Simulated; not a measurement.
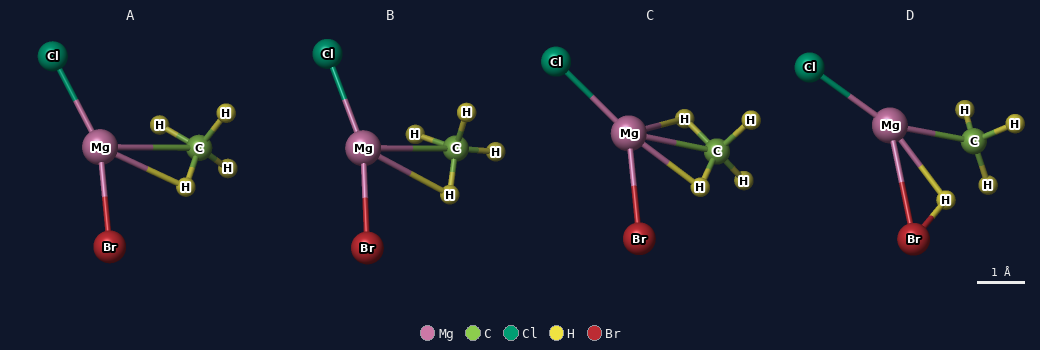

4 geometries from one relaxation of CH$_{4}$BrClMg (started from a transition state, displaced along its imaginary mode), in shuffled order. A ball-and-stick model, seen at a tilt.

All numbers below come from RKS PBE0-D4/def2-TZVP. Set-up: force threshold 0.005 eV/Å; at most 200 steps.

Put them in the order of the run, from the start to the converged end.

Answer. D, C, A, B. They are steps 0, 4, 7, 16, at +51.0 kcal/mol, +14.5 kcal/mol, +1.12 kcal/mol relative to the last. Over 16 geometry steps the energy falls by 51.0 kcal/mol. The largest force component goes from 0.48 to 0.0024 eV/Å. The largest moves after the best rigid fit, 0.95 Å, are those of Cl and H atoms. By element the largest moves are H 0.95 Å, Cl 0.95 Å, Br 0.72 Å, Mg 0.70 Å, C 0.17 Å. Near-neighbour distances that change, for instance: Br–H 1.550 → 2.989 Å, C–H 1.737 → 1.095 Å, C–Mg 2.138 → 2.565 Å, H–Mg 2.000 → 2.409 Å. New bonds form, among them: C–H (1.74 → 1.10 Å). Bond angles that change, for instance: C–Mg–Cl 151.4° → 99.8°, Mg–C–H 126.6° → 176.2°, Mg–C–H 112.2° → 74.5°. The run took 48 s on 4 threads of Arm Neoverse V2, on a shared host.
